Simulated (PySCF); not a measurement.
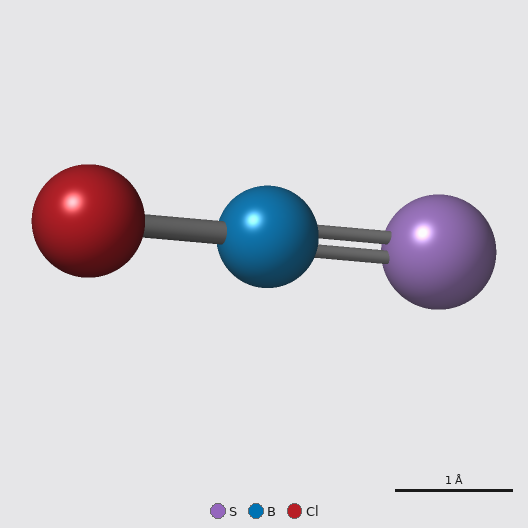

Rendered structure (ball-and-stick style).

What is the molecular formula?

BSCl, 3 atoms: 1 boron, 1 sulfur and 1 chlorine.

Count the bonded pairs by element.

1 B–S, 1 B–Cl.

What is its SMILES?

S=BCl

The parts below concern this one geometry. Atoms keep their numbers from picture to picture. Computed geometry: PBE0-D3(BJ)/def2-SVP optimisation. No frequency run is at hand to confirm it as a minimum.

**Shape**

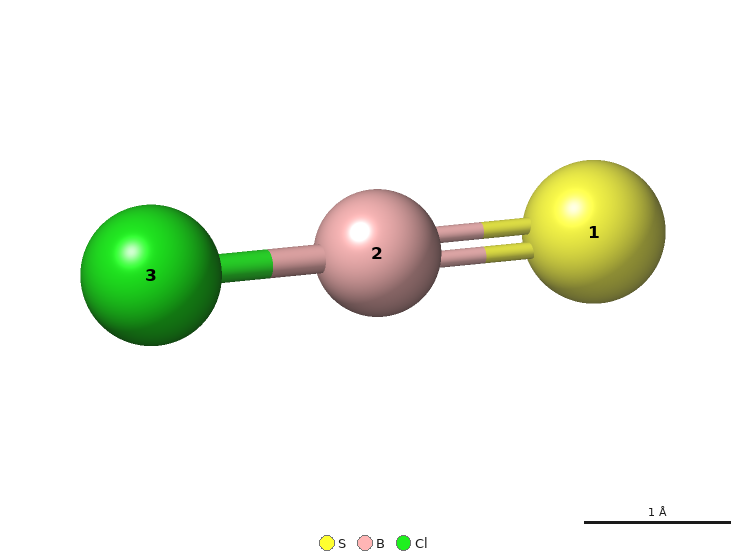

Atoms carry their numbers in the input. No frequency run is at hand to confirm it as a minimum.

Describe the coordination of atom 2.

B2 has 2 neighbours (S1 at 1.61, Cl3 at 1.69 Å); the arrangement is linear.

**Dipole moment**

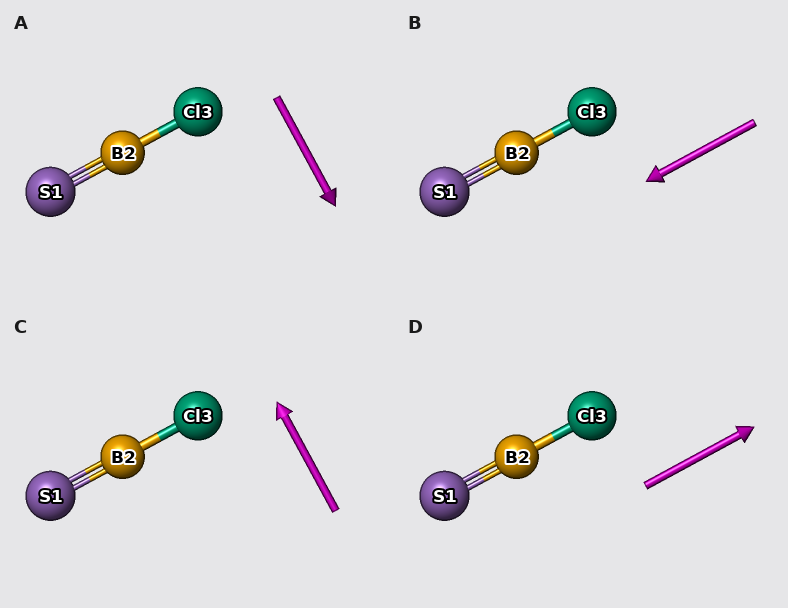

The same molecule four times, each with an arrow. No frequency run is at hand to confirm it as a minimum. Properties computed with B3LYP/def2-SVPD, gas phase (PySCF 2.14.0).

Which arrow points along the dipole moment, from the negative to the positive end?

D. The dipole moment is 1.64 D; it points from the side of S1 to the side of Cl3 (the outermost atoms at the two ends).

**Quadrupole coupling**

No frequency run is at hand to confirm it as a minimum. Electric field gradients from the ground-state density, PBE0/pcSseg-1 in dichloromethane (IEF-PCM) (PySCF 2.14.0), non-relativistic apart from any core potentials.

Give the largest field-gradient component, the quadrupole coupling constant and the asymmetry for 33S at S1 (Q = −67.81 mb), 11B at B2 (Q = 40.59 mb), 35Cl at Cl3 (Q = −81.7 mb).

```csv
atom,V_zz (a.u.),e²qQ/h (MHz),η
S1,0.269,−4.29,0.00
B2,−0.283,−2.70,0.00
Cl3,2.384,−45.8,0.00
```

**NMR shielding**

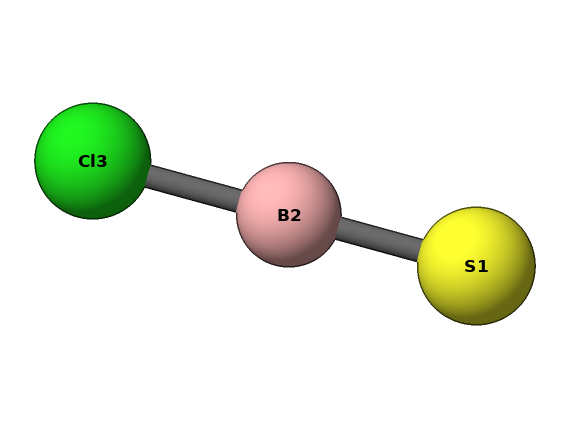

No frequency run is at hand to confirm it as a minimum. Level of theory: GIAO PBE0/pcSseg-1 NMR shielding, non-relativistic, IEF-PCM dimethylsulfoxide (PySCF 2.14.0). Principal shieldings σ11 ≤ σ22 ≤ σ33, span Ω = σ33 − σ11, skew κ = 3(σiso − σ22)/Ω.

Give the shielding tensors of the S atoms.

| atom | σ11 | σ22 | σ33 | σiso | Ω | κ |
| --- | --- | --- | --- | --- | --- | --- |
| S1 | 406.2 | 406.2 | 1061.2 | 624.5 | 655.0 | 1.00 |

Shieldings and span in ppm.

Wall-clock times with 3 atoms in the input: PBE0/pcSseg-1 NMR shielding (2 runs), 4.2 to 8.1 s each; TDDFT B3LYP/def2-SVPD, 8.5 s; PBE0-D3(BJ)/def2-SVP geometry optimisation, 9.8 s. They ran on one thread (processor not recorded). Each time covers all that its run computed.
